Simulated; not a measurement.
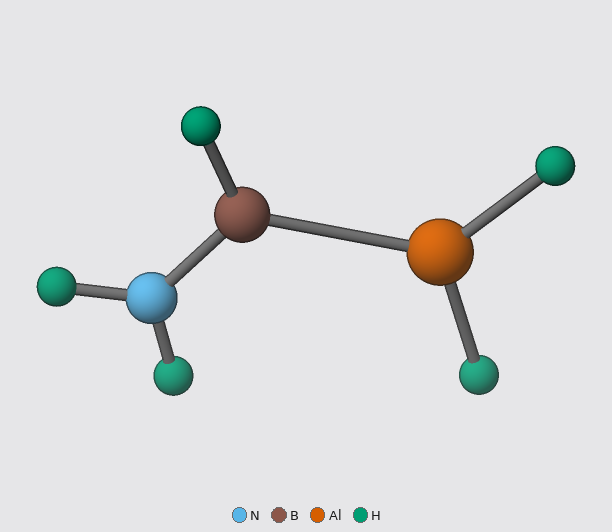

The computed structure is the end point of a PBE0-D4/def2-TZVP optimisation. No frequency run is at hand to confirm it as a minimum. Level of theory: RKS PBE0-D4/def2-TZVPP.

Question: What is the HOMO energy (Kohn–Sham orbital)?

Answer: −6.96 eV.

Question: Estimate the HOMO–LUMO gap.

Answer: 5.05 eV.

Question: What is the dispersion correction?

Answer: −8.8 kJ/mol.

Time and hardware: the PBE0-D4/def2-TZVPP run behind this (8 atoms in its input) took 1.9 s of wall time on 2 threads of Arm Neoverse V2. The host was shared, and the program was a development build.
